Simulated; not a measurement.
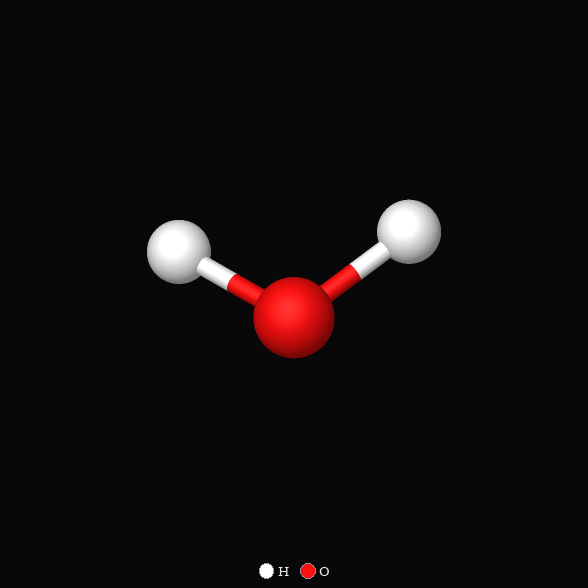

Sticks follow a distance rule. Harmonic vibrations computed with RKS PBE0-D4/def2-TZVP at a stationary point of the same level.

Q: How many imaginary frequencies does it have?

A: A minimum: no imaginary frequency, and the lowest mode lies at 1623 cm⁻¹.

Q: How many vibrational modes are there, and where do they lie?

A: 3 modes: 1623, 3852, 3959 cm⁻¹.

The PBE0-D4/def2-TZVP vibrational analysis behind this (3 atoms in its input) took 0.5 s of wall time on 8 threads of Arm Neoverse V1. The host was shared, and the program was a development build.
